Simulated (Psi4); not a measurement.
## Single-point calculation, with input and output: C2H2F4

System: C2H2F4.
Method: r2SCAN/cc-pVTZ, RKS (Psi4 1.11).

The geometry comes from this level: PBE0-D4/def2-TZVP.

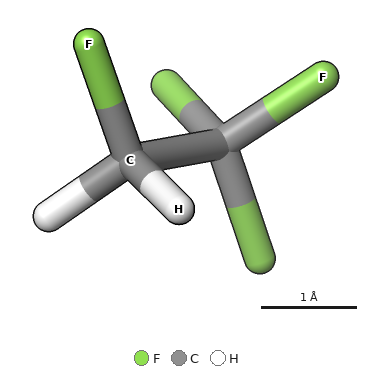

Figure 1. The structure as given in the input (stick view, seen at a tilt).

## The input (calc.py)
```python
import psi4

psi4.set_memory('1600 MB')
psi4.set_num_threads(1)
psi4.core.set_output_file('c2h2f4.out', False)

molecule = psi4.geometry("""
0 1
F     -0.224600    -1.506500     0.915200
C     -0.211200    -0.737800    -0.211700
C      0.211200     0.674300     0.135500
F      1.434400     0.711300     0.662400
F      0.217100     1.411800    -0.982100
F     -0.624600     1.243600     1.002900
H      0.502000    -1.148600    -0.930100
H     -1.212300    -0.705100    -0.647900
symmetry c1
""")

options = {'basis': 'cc-pVTZ', 'scf_type': 'df', 'scf_initial_accelerator': 'ediis'}
psi4.set_options(options)

E = psi4.energy("r2scan")
print(f'r2scan energy: {E:.10f} Eh')
for k, v in sorted(psi4.core.scalar_variables().items()):
    print(f'{k:45s} {v:18.10f}')
```

Launched with:
```bash
python calc.py
```

## Output
```
=> Loading Basis Set <=

    Name: CC-PVTZ
    Role: ORBITAL
    Keyword: BASIS

         ---------------------------------------------------------
                                   SCF
                              RKS Reference
                        1 Threads,   1525 MiB Core
         ---------------------------------------------------------

  ==> Geometry <==

    Molecular point group: c1
    Full point group: C1

    Geometry (in Angstrom), charge = 0, multiplicity = 1:

       Center              X                  Y                   Z               Mass
    ------------   -----------------  -----------------  -----------------  -----------------
         F           -0.367004330258    -1.827163275377     0.642065002522    18.998403162730
         C           -0.353604330258    -1.058463275377    -0.484834997478    12.000000000000
         C            0.068795669742     0.353636724623    -0.137634997478    12.000000000000
         F            1.291995669742     0.390636724623     0.389265002522    18.998403162730
         F            0.074695669742     1.091136724623    -1.255234997478    18.998403162730
         F           -0.767004330258     0.922936724623     0.729765002522    18.998403162730
         H            0.359595669742    -1.469263275377    -1.203234997478     1.007825032230
         H           -1.354704330258    -1.025763275377    -0.921034997478     1.007825032230

  Running in c1 symmetry.

  Rotational constants: A =      0.17920  B =      0.09358  C =      0.09220 [cm^-1]
  Rotational constants: A =   5372.36916  B =   2805.47529  C =   2764.03758 [MHz]
  Nuclear repulsion =  273.039960987056929

  Charge       = 0
  Multiplicity = 1
  Electrons    = 50
  Nalpha       = 25
  Nbeta        = 25

  ==> Algorithm <==

  SCF Algorithm Type is DF.
  DIIS enabled.
  MOM disabled.
  Fractional occupation disabled.
  Guess Type is SAD.
  Energy threshold   = 1.00e-06
  Density threshold  = 1.00e-06
  Integral threshold = 1.00e-12

  ==> Primary Basis <==

  Basis Set: CC-PVTZ
    Blend: CC-PVTZ
    Number of shells: 72
    Number of basis functions: 208
    Number of Cartesian functions: 240
    Spherical Harmonics?: true
    Max angular momentum: 3

  ==> DFT Potential <==

   => LibXC <=

    Version 7.1.2

   => Composite Functional: R2SCAN <=

    r2SCAN Meta-GGA XC Functional  (0.1021/acs.jpclett.0c02405)

    Deriv               =              1
    GGA                 =           TRUE
    Meta                =           TRUE

    Exchange Hybrid     =          FALSE
    MP2 Hybrid          =          FALSE

   => Exchange Functionals <=

    1.0000   XC_MGGA_X_R2SCAN

   => Correlation Functionals <=

    1.0000   XC_MGGA_C_R2SCAN

   => LibXC Density Thresholds  <==

    XC_MGGA_C_R2SCAN:  1.00E-15
    XC_MGGA_X_R2SCAN:  1.00E-11

   => Molecular Quadrature <=

    Radial Scheme          =       TREUTLER
    Pruning Scheme         =           NONE
    Nuclear Scheme         =       TREUTLER

    Blocking Scheme        =         OCTREE
    BS radius alpha        =              1
    Pruning alpha          =              1
    Radial Points          =             75
    Spherical Points       =            302
    Total Points           =         172682
    Total Blocks           =           1337
    Max Points             =            256
    Max Functions          =            208
    Weights Tolerance      =       1.00E-15

   => Loading Basis Set <=

    Name: (CC-PVTZ AUX)
    Role: JKFIT
    Keyword: DF_BASIS_SCF

  ==> Integral Setup <==

  DFHelper Memory: AOs need 0.179 GiB; user supplied 0.179 GiB.
  SCF_SUBTYPE=INCORE selected. In-core MEM_DF algorithm will be used.
  Using in-core AOs.

  ==> MemDFJK: Density-Fitted J/K Matrices <==

    J tasked:                   Yes
    K tasked:                    No
    wK tasked:                   No
    Memory [MiB]:               182
    Algorithm:                 Core
    Schwarz Cutoff:           1E-12
    Mask sparsity (%):       2.7413
    Fitting Condition:        1E-10

   => Auxiliary Basis Set <=

  Basis Set: (CC-PVTZ AUX)
    Blend: CC-PVTZ-JKFIT
    Number of shells: 170
    Number of basis functions: 534
    Number of Cartesian functions: 646
    Spherical Harmonics?: true
    Max angular momentum: 4

  Cached 33.4% of DFT collocation blocks in 0.633 [GiB].

  Minimum eigenvalue in the overlap matrix is 1.2220219775E-03.
  Reciprocal condition number of the overlap matrix is 1.8978512004E-04.
    Using symmetric orthogonalization.

  ==> Pre-Iterations <==

  SCF Guess: Superposition of Atomic Densities via on-the-fly atomic UHF (no occupation information).

   -------------------------
    Irrep   Nso     Nmo
   -------------------------
     A        208     208
   -------------------------
    Total     208     208
   -------------------------

  ==> Iterations <==

                           Total Energy        Delta E     RMS |[F,P]|

   @DF-RKS iter SAD:  -476.49050992076013   -4.76491e+02   0.00000e+00
   @DF-RKS iter   1:  -476.63444279877046   -1.43933e-01   2.98836e-03 DIIS/EDIIS
   @DF-RKS iter   2:  -476.60935397042027    2.50888e-02   3.26228e-03 DIIS/EDIIS
   @DF-RKS iter   3:  -476.76968961099954   -1.60336e-01   4.09032e-04 DIIS/EDIIS
   @DF-RKS iter   4:  -476.77179741368917   -2.10780e-03   1.49874e-04 DIIS/EDIIS
   @DF-RKS iter   5:  -476.77212739563652   -3.29982e-04   3.55608e-05 DIIS
   @DF-RKS iter   6:  -476.77214379432928   -1.63987e-05   1.36182e-05 DIIS
   @DF-RKS iter   7:  -476.77214603407504   -2.23975e-06   4.10122e-06 DIIS
   @DF-RKS iter   8:  -476.77214624403103   -2.09956e-07   1.19653e-06 DIIS
   @DF-RKS iter   9:  -476.77214626421789   -2.01869e-08   2.59320e-07 DIIS
  Energy and wave function converged.

  ==> Post-Iterations <==

   Electrons on quadrature grid:
      Ntotal   =   50.0000237826 ; deviation = 2.378e-05

    Orbital Energies [Eh]
    ---------------------

    Doubly Occupied:

       1A    -24.533735     2A    -24.530849     3A    -24.530821
       4A    -24.504275     5A    -10.291609     6A    -10.145958
       7A     -1.288842     8A     -1.201258     9A     -1.198827
      10A     -1.188644    11A     -0.756583    12A     -0.646201
      13A     -0.570624    14A     -0.570326    15A     -0.545595
      16A     -0.488527    17A     -0.482144    18A     -0.436849
      19A     -0.436502    20A     -0.410985    21A     -0.398068
      22A     -0.396396    23A     -0.378325    24A     -0.337975
      25A     -0.329433

    Virtual:

      26A      0.032959    27A      0.064586    28A      0.081293
      29A      0.151622    30A      0.158655    31A      0.170916
      32A      0.180962    33A      0.263780    34A      0.297043
      35A      0.309005    36A      0.333870    37A      0.360246
      38A      0.361891    39A      0.413843    40A      0.436891
      41A      0.474751    42A      0.536306    43A      0.545666
      44A      0.604088    45A      0.661277    46A      0.682700
      47A      0.687563    48A      0.757297    49A      0.796653
      50A      0.826968    51A      0.831522    52A      0.833593
      53A      0.865270    54A      0.909545    55A      0.910594
      56A      0.919934    57A      0.944722    58A      0.947216
      59A      1.016133    60A      1.045362    61A      1.076670
      62A      1.085757    63A      1.140343    64A      1.190660
      65A      1.203271    66A      1.238814    67A      1.285419
      68A      1.337774    69A      1.359580    70A      1.491827
      71A      1.605395    72A      1.656928    73A      1.711504
      74A      1.778017    75A      1.854335    76A      1.899024
      77A      1.914445    78A      1.924221    79A      1.925462
      80A      1.975004    81A      1.990047    82A      2.094814
      83A      2.095938    84A      2.151439    85A      2.162223
      86A      2.226626    87A      2.242984    88A      2.288367
      89A      2.328549    90A      2.363480    91A      2.374922
      92A      2.448101    93A      2.478463    94A      2.525915
      95A      2.547610    96A      2.557942    97A      2.625495
      98A      2.721681    99A      2.866074   100A      2.887838
     101A      2.901778   102A      2.926405   103A      2.998899
     104A      3.030889   105A      3.049860   106A      3.089477
     107A      3.106681   108A      3.118271   109A      3.166668
     110A      3.193894   111A      3.247457   112A      3.274439
     113A      3.329292   114A      3.381707   115A      3.399453
     116A      3.433912   117A      3.512432   118A      3.523067
     119A      3.561725   120A      3.582763   121A      3.599533
     122A      3.632180   123A      3.729269   124A      3.824680
     125A      3.847052   126A      3.881666   127A      3.902370
     128A      4.023263   129A      4.059322   130A      4.110297
     131A      4.209187   132A      4.265575   133A      4.288510
     134A      4.363890   135A      4.589617   136A      4.770141
     137A      4.781037   138A      4.805483   139A      4.831221
     140A      4.870423   141A      4.875043   142A      4.887474
     143A      4.971319   144A      5.046595   145A      5.095726
     146A      5.157498   147A      5.188628   148A      5.289459
     149A      5.363427   150A      5.592980   151A      5.885430
     152A      6.014960   153A      6.069041   154A      6.088340
     155A      6.885126   156A      6.920602   157A      6.925028
     158A      6.925202   159A      6.928586   160A      6.930243
     161A      6.930662   162A      6.937850   163A      6.944076
     164A      6.964841   165A      6.968814   166A      7.050228
     167A      7.065924   168A      7.071558   169A      7.100440
     170A      7.120728   171A      7.127768   172A      7.169843
     173A      7.183254   174A      7.359008   175A      7.403537
     176A      7.407960   177A      7.433264   178A      7.487020
     179A      7.506985   180A      7.636742   181A      7.690154
     182A      7.690639   183A      8.336134   184A      8.342248
     185A      8.363511   186A      8.413193   187A      8.424331
     188A      8.466880   189A      8.507704   190A      8.510749
     191A      8.596777   192A      8.789586   193A      8.835213
     194A      8.853949   195A      8.938382   196A      8.963758
     197A      8.999342   198A      9.092941   199A      9.180905
     200A      9.187078   201A      9.187824   202A      9.202398
     203A     10.531465   204A     11.268559   205A     11.621314
     206A     11.785030   207A     12.045291   208A     12.766214

    Final Occupation by Irrep:
              A
    DOCC [    25 ]
    NA   [    25 ]
    NB   [    25 ]

  @DF-RKS Final Energy:  -476.77214626421789

   => Energetics <=

    Nuclear Repulsion Energy =            273.0399609870569293
    One-Electron Energy =               -1203.9496343352045642
    Two-Electron Energy =                 507.4550823069989747
    DFT Exchange-Correlation Energy =     -53.3175552230692347
    Empirical Dispersion Energy =           0.0000000000000000
    VV10 Nonlocal Energy =                  0.0000000000000000
    Total Energy =                       -476.7721462642178949

Computation Completed

Properties will be evaluated at   0.000000,   0.000000,   0.000000 [a0]

Properties computed using the SCF density matrix

 Multipole Moments:

 ------------------------------------------------------------------------------------
     Multipole            Electronic (a.u.)      Nuclear  (a.u.)        Total (a.u.)
 ------------------------------------------------------------------------------------

 L = 1.  Multiply by 2.5417464519 to convert [e a0] to [Debye]
 Dipole X            :          0.9654528           -1.1523862           -0.1869334
 Dipole Y            :          2.5634496           -2.8838426           -0.3203930
 Dipole Z            :          1.8371592           -2.4686435           -0.6314843
 Magnitude           :                                                    0.7323716

 ------------------------------------------------------------------------------------

	total time  =         29 seconds =       0.48 minutes
```

## Standard output
```
r2scan energy: -476.7721462642 Eh
CURRENT ENERGY                                   -476.7721462642
CURRENT REFERENCE ENERGY                         -476.7721462642
DD SOLVATION ENERGY                                 0.0000000000
DFT FUNCTIONAL TOTAL ENERGY                      -476.7721462642
DFT TOTAL ENERGY                                 -476.7721462642
DFT VV10 ENERGY                                     0.0000000000
DFT XC ENERGY                                     -53.3175552231
GRID ELECTRONS ALPHA                               25.0000118913
GRID ELECTRONS BETA                                25.0000118913
GRID ELECTRONS TOTAL                               50.0000237826
NUCLEAR REPULSION ENERGY                          273.0399609871
ONE-ELECTRON ENERGY                             -1203.9496343352
PCM POLARIZATION ENERGY                             0.0000000000
PE ENERGY                                           0.0000000000
SCF ITERATION ENERGY                             -476.7721462642
SCF ITERATIONS                                      9.0000000000
SCF TOTAL ENERGY                                 -476.7721462642
TWO-ELECTRON ENERGY                               507.4550823070
XC GRID RADIAL POINTS                              75.0000000000
XC GRID SPHERICAL POINTS                          302.0000000000
XC GRID TOTAL POINTS                           172682.0000000000
```

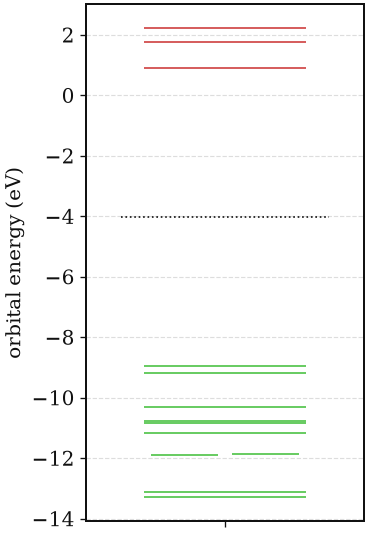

Figure 2. Orbital energies near the frontier; the dotted line parts filled from empty levels, and levels within 0.02 eV of each other stand side by side. Highest filled −8.96 eV, lowest empty 0.90 eV, 9.86 eV apart.

## Summary

```csv
quantity,value
outcome,converged
total energy,−476.772146 hartree
basis functions,208
HOMO,−8.96 eV
LUMO,0.90 eV
dipole moment,1.86 D
hardware,"1 thread of Intel Xeon (Sapphire Rapids), 16 GiB of memory available, shared host"
wall time,29 s
peak memory,1 GiB
```
